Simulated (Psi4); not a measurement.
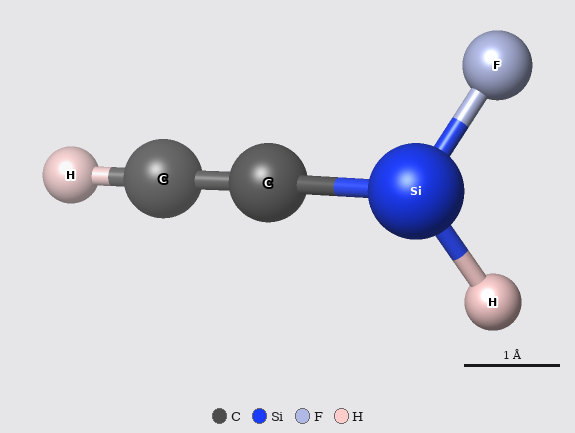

Fig. 1: The input geometry (ball-and-stick view, seen at a tilt).

# C$_{2}$H$_{2}$FSi: single-point calculation

C$_{2}$H$_{2}$FSi, multiplicity 2, computed with SVWN5/def2-SVPD, UKS (Psi4 1.11).

The geometry comes from this level: PBE0-D4/def2-TZVP.

The input (c2h2fsi.py):
```python
import psi4

psi4.set_memory(1600000000)
psi4.set_num_threads(1)
psi4.set_output_file('run.log', False)

with open('c2h2fsi.xyz') as f:
    atoms = ''.join(f.readlines()[2:])
m = psi4.geometry('0 2\n' + atoms + 'symmetry c1\nno_reorient\nno_com')

psi4.set_options({
    'basis': 'def2-SVPD',
    'reference': 'uks',
    'puream': True,
    'e_convergence': 1e-09,
    'd_convergence': 1e-08,
    'scf_type': 'pk',
    'dft_radial_points': 99,
    'dft_spherical_points': 590,
    'maxiter': 200,
})

E = psi4.energy('scf', dft_functional={"name": "SVWN5", "x_functionals": {"LDA_X": {}}, "c_functionals": {"LDA_C_VWN": {}}}, molecule=m)
print(f'total energy {E:.8f} hartree = {E * 27.211386:.5f} eV')
```

File c2h2fsi.xyz:
```
6
C2H2FSi
C      0.118100    -0.680000    -1.605700
C      0.120400    -0.213700    -0.490100
Si     0.338300     0.466700     1.168800
F     -0.478000    -0.412300     2.226800
H      0.100300    -1.089200    -2.590300
H     -0.157100     1.864400     1.244300
```

Run on 1 thread of AMD EPYC (Zen 3), 64 GiB of memory available, shared host.

Launched with:
```bash
python c2h2fsi.py
```

The program's output:
```
h
    h
    h

    -----------------------------------------------------------------------

    Memory:     1.5 GiB
    Threads:    1
                ecpint, einsums, f̶o̶r̶t̶e̶, gauxc, gcp, g̶d̶m̶a̶, geometric, g̶p̶u̶_̶d̶f̶c̶c̶,
                i̶n̶t̶e̶g̶r̶a̶t̶o̶r̶x̶x̶, i̶p̶i̶, libefp, m̶d̶i̶, m̶p̶2̶d̶, m̶r̶c̶c̶, ooo,
                o̶p̶e̶n̶f̶e̶r̶m̶i̶o̶n̶p̶s̶i̶4̶, pcmsolver, p̶s̶i̶4̶f̶o̶c̶k̶c̶i̶, p̶s̶i̶x̶a̶s̶,
                p̶y̶e̶i̶n̶s̶u̶m̶s̶, r̶e̶s̶p̶, s̶i̶m̶i̶n̶t̶, s̶n̶s̶m̶p̶2̶,
                v̶2̶r̶d̶m̶_̶c̶a̶s̶s̶c̶f̶

   => Loading Basis Set <=

    Name: DEF2-SVPD
    Role: ORBITAL
    Keyword: BASIS

         ---------------------------------------------------------
                                   SCF
                              UKS Reference
                        1 Threads,   1525 MiB Core
         ---------------------------------------------------------

  ==> Geometry <==

    Molecular point group: c1
    Full point group: C1

    Geometry (in Angstrom), charge = 0, multiplicity = 2:

       Center              X                  Y                   Z               Mass
    ------------   -----------------  -----------------  -----------------  -----------------
         C            0.118100000000    -0.680000000000    -1.605700000000    12.000000000000
         C            0.120400000000    -0.213700000000    -0.490100000000    12.000000000000
         SI           0.338300000000     0.466700000000     1.168800000000    27.976926534650
         F           -0.478000000000    -0.412300000000     2.226800000000    18.998403162730
         H            0.100300000000    -1.089200000000    -2.590300000000     1.007825032230
         H           -0.157100000000     1.864400000000     1.244300000000     1.007825032230

  Running in c1 symmetry.

  Rotational constants: A =      0.66669  B =      0.09346  C =      0.08448 [cm^-1]
  Rotational constants: A =  19986.78498  B =   2801.73663  C =   2532.61293 [MHz]
  Nuclear repulsion =  130.576000701221858

  Charge       = 0
  Multiplicity = 2
  Electrons    = 37
  Nalpha       = 19
  Nbeta        = 18

  ==> Algorithm <==

  SCF Algorithm Type is PK.
  DIIS enabled.
  MOM disabled.
  Fractional occupation disabled.
  Guess Type is SAD.
  Energy threshold   = 1.00e-09
  Density threshold  = 1.00e-08
  Integral threshold = 1.00e-12

  ==> Primary Basis <==

  Basis Set: DEF2-SVPD
    Blend: DEF2-SVPD
    Number of shells: 43
    Number of basis functions: 103
    Number of Cartesian functions: 111
    Spherical Harmonics?: true
    Max angular momentum: 2

  ==> DFT Potential <==

   => LibXC <=

    Version 7.1.2

   => Composite Functional: SVWN5 <=

    Slater exchange
    Vosko, Wilk & Nusair (VWN5)

    Deriv               =              1
    GGA                 =          FALSE
    Meta                =          FALSE

    Exchange Hybrid     =          FALSE
    MP2 Hybrid          =          FALSE

   => Exchange Functionals <=

    1.0000         XC_LDA_X

   => Correlation Functionals <=

    1.0000     XC_LDA_C_VWN

   => LibXC Density Thresholds  <==

    XC_LDA_C_VWN:  1.00E-15
    XC_LDA_X:  1.00E-15

   => Molecular Quadrature <=

    Radial Scheme          =       TREUTLER
    Pruning Scheme         =           NONE
    Nuclear Scheme         =       TREUTLER

    Blocking Scheme        =         OCTREE
    BS radius alpha        =              1
    Pruning alpha          =              1
    Radial Points          =             99
    Spherical Points       =            590
    Total Points           =         338033
    Total Blocks           =           2501
    Max Points             =            256
    Max Functions          =            101
    Weights Tolerance      =       1.00E-15

  ==> Integral Setup <==

  Using in-core PK algorithm.
   Calculation information:
      Number of atoms:                   6
      Number of AO shells:              43
      Number of primitives:             75
      Number of atomic orbitals:       111
      Number of basis functions:       103

      Integral cutoff                 1.00e-12
      Number of threads:                 1

  Performing in-core PK
  Using 28692092 doubles for integral storage.
  We computed 418945 shell quartets total.
  Whereas there are 447931 unique shell quartets.

  ==> DiskJK: Disk-Based J/K Matrices <==

    J tasked:                  Yes
    K tasked:                   No
    wK tasked:                  No
    Memory [MiB]:              928
    Schwarz Cutoff:          1E-12

  Cached 100.0% of DFT collocation blocks in 0.211 [GiB].

  Minimum eigenvalue in the overlap matrix is 4.2259014596E-05.
  Reciprocal condition number of the overlap matrix is 5.8873050176E-06.
    Using symmetric orthogonalization.

  ==> Pre-Iterations <==

  SCF Guess: Superposition of Atomic Densities via on-the-fly atomic UHF (no occupation information).

   -------------------------
    Irrep   Nso     Nmo
   -------------------------
     A        103     103
   -------------------------
    Total     103     103
   -------------------------

  ==> Iterations <==

                        Total Energy        Delta E     RMS |[F,P]|

   @UKS iter SAD:  -463.48213556282838   -4.63482e+02   0.00000e+00
   @UKS iter   1:  -463.56864712041823   -8.65116e-02   7.85450e-03 ADIIS/DIIS
   @UKS iter   2:  -461.26664197667282    2.30201e+00   1.78212e-02 ADIIS/DIIS
   @UKS iter   3:  -463.84454067330893   -2.57790e+00   4.32615e-03 ADIIS/DIIS
   @UKS iter   4:  -463.80857973465055    3.59609e-02   5.00879e-03 ADIIS/DIIS
   @UKS iter   5:  -463.95657720015311   -1.47997e-01   1.20201e-03 ADIIS/DIIS
   @UKS iter   6:  -463.96318919455746   -6.61199e-03   5.08007e-04 ADIIS/DIIS
   @UKS iter   7:  -463.96441769233388   -1.22850e-03   1.03581e-04 ADIIS/DIIS
   @UKS iter   8:  -463.96446763720337   -4.99449e-05   1.71107e-05 DIIS
   @UKS iter   9:  -463.96447012999352   -2.49279e-06   4.71282e-06 DIIS
   @UKS iter  10:  -463.96447033920185   -2.09208e-07   1.10503e-06 DIIS
   @UKS iter  11:  -463.96447035352958   -1.43277e-08   4.23009e-07 DIIS
   @UKS iter  12:  -463.96447035597612   -2.44654e-09   1.16027e-07 DIIS
   @UKS iter  13:  -463.96447035625118   -2.75065e-10   5.03764e-08 DIIS
   @UKS iter  14:  -463.96447035628813   -3.69482e-11   1.39635e-08 DIIS
   @UKS iter  15:  -463.96447035629012   -1.98952e-12   3.15188e-09 DIIS
  Energy and wave function converged.

  ==> Post-Iterations <==

   Electrons on quadrature grid:
      Nalpha   =   19.0000008571 ; deviation = 8.571e-07
      Nbeta    =   18.0000008351 ; deviation = 8.351e-07
      Ntotal   =   37.0000016922 ; deviation = 1.692e-06

   @Spin Contamination Metric:   1.422750172E-03
   @S^2 Expected:                7.500000000E-01
   @S^2 Observed:                7.514227502E-01
   @S   Expected:                5.000000000E-01
   @S   Observed:                5.000000000E-01

    Orbital Energies [Eh]
    ---------------------

    Alpha Occupied:

       1A    -65.174223     2A    -24.110411     3A     -9.823131
       4A     -9.804898     5A     -5.084367     6A     -3.531218
       7A     -3.529565     8A     -3.526563     9A     -1.075870
      10A     -0.687388    11A     -0.541346    12A     -0.492280
      13A     -0.435154    14A     -0.414505    15A     -0.403149
      16A     -0.342408    17A     -0.295366    18A     -0.288531
      19A     -0.194881

    Alpha Virtual:

      20A     -0.078121    21A     -0.045416    22A      0.007681
      23A      0.015605    24A      0.021826    25A      0.035831
      26A      0.067167    27A      0.082814    28A      0.105016
      29A      0.110004    30A      0.130437    31A      0.131012
      32A      0.147898    33A      0.173566    34A      0.183016
      35A      0.202132    36A      0.203513    37A      0.212817
      38A      0.222899    39A      0.225220    40A      0.244813
      41A      0.256731    42A      0.269901    43A      0.281945
      44A      0.298897    45A      0.322448    46A      0.326836
      47A      0.343867    48A      0.352877    49A      0.395407
      50A      0.398402    51A      0.415285    52A      0.439897
      53A      0.463469    54A      0.468787    55A      0.511781
      56A      0.539760    57A      0.556450    58A      0.582639
      59A      0.588909    60A      0.606296    61A      0.636768
      62A      0.656567    63A      0.673213    64A      0.733119
      65A      0.763426    66A      0.772305    67A      0.814485
      68A      0.828378    69A      0.849705    70A      0.901264
      71A      0.955796    72A      0.978721    73A      1.009484
      74A      1.018989    75A      1.034080    76A      1.093709
      77A      1.131978    78A      1.343906    79A      1.358112
      80A      1.428401    81A      1.494501    82A      1.527735
      83A      1.615689    84A      1.617956    85A      1.656886
      86A      1.674727    87A      1.722970    88A      1.795869
      89A      1.802069    90A      1.932233    91A      1.937839
      92A      2.005985    93A      2.077815    94A      2.135514
      95A      2.647237    96A      2.657513    97A      2.721807
      98A      3.221355    99A      3.224300   100A      3.233896
     101A      3.279507   102A      3.440219   103A      3.635486

    Beta Occupied:

       1A    -65.171357     2A    -24.108151     3A     -9.821009
       4A     -9.804750     5A     -5.080742     6A     -3.527869
       7A     -3.523668     8A     -3.522932     9A     -1.071950
      10A     -0.684189    11A     -0.533186    12A     -0.488198
      13A     -0.429905    14A     -0.409509    15A     -0.395418
      16A     -0.335256    17A     -0.288778    18A     -0.285938

    Beta Virtual:

      19A     -0.151158    20A     -0.070353    21A     -0.033013
      22A      0.013033    23A      0.026428    24A      0.031341
      25A      0.038750    26A      0.075740    27A      0.090055
      28A      0.111538    29A      0.117314    30A      0.133243
      31A      0.139536    32A      0.153260    33A      0.177871
      34A      0.189897    35A      0.205371    36A      0.206424
      37A      0.219161    38A      0.227139    39A      0.234418
      40A      0.251704    41A      0.264520    42A      0.276108
      43A      0.286870    44A      0.303563    45A      0.325188
      46A      0.329121    47A      0.351415    48A      0.359653
      49A      0.402094    50A      0.406783    51A      0.419590
      52A      0.448463    53A      0.467298    54A      0.474037
      55A      0.524866    56A      0.547926    57A      0.568823
      58A      0.588581    59A      0.597007    60A      0.619447
      61A      0.646664    62A      0.661716    63A      0.683382
      64A      0.747778    65A      0.767910    66A      0.782948
      67A      0.825150    68A      0.836759    69A      0.861468
      70A      0.908264    71A      0.959903    72A      0.987484
      73A      1.013815    74A      1.025542    75A      1.037367
      76A      1.097584    77A      1.137691    78A      1.346773
      79A      1.365280    80A      1.432730    81A      1.497652
      82A      1.531029    83A      1.620505    84A      1.622246
      85A      1.666565    86A      1.677862    87A      1.731234
      88A      1.799405    89A      1.805474    90A      1.935881
      91A      1.941489    92A      2.010259    93A      2.088625
      94A      2.138839    95A      2.652387    96A      2.660004
      97A      2.725023    98A      3.225569    99A      3.228071
     100A      3.238267   101A      3.281721   102A      3.444632
     103A      3.638823

    Final Occupation by Irrep:
              A
    DOCC [    18 ]
    SOCC [     1 ]
    NA   [    19 ]
    NB   [    18 ]

  @UKS Final Energy:  -463.96447035629012

   => Energetics <=

    Nuclear Repulsion Energy =            130.5760007012218580
    One-Electron Energy =                -902.4080892650579244
    Two-Electron Energy =                 348.1647954425485523
    DFT Exchange-Correlation Energy =     -40.2971772350025361
    Empirical Dispersion Energy =           0.0000000000000000
    VV10 Nonlocal Energy =                  0.0000000000000000
    Total Energy =                       -463.9644703562901213

  UHF NO Occupations:
  HONO-2 :   17  A 1.9998797
  HONO-1 :   18  A 1.9995579
  HONO-0 :   19  A 1.0000000
  LUNO+0 :   20  A 0.0004421
  LUNO+1 :   21  A 0.0001203
  LUNO+2 :   22  A 0.0000727
  LUNO+3 :   23  A 0.0000446

Computation Completed

Properties will be evaluated at   0.000000,   0.000000,   0.000000 [a0]

Properties computed using the SCF density matrix

 Multipole Moments:

 ------------------------------------------------------------------------------------
     Multipole            Electronic (a.u.)      Nuclear  (a.u.)        Total (a.u.)
 ------------------------------------------------------------------------------------

 L = 1.  Multiply by 2.5417464519 to convert [e a0] to [Debye]
 Dipole X            :         -3.2086229            3.4173807            0.2087578
 Dipole Y            :          3.4993295           -3.3332879            0.1660416
 Dipole Z            :        -43.0866536           42.4878463           -0.5988073
 Magnitude           :                                                    0.6555301

 ------------------------------------------------------------------------------------

	total time  =         25 seconds =       0.42 minutes
```

Results in brief:

| quantity | value |
| --- | --- |
| outcome | converged |
| total energy | −463.964470 hartree |
| basis functions | 103 |
| ⟨S²⟩ | 0.751 |
| dipole moment | 1.67 D |
| wall time | 27 s |
| peak memory | 0.65 GiB |
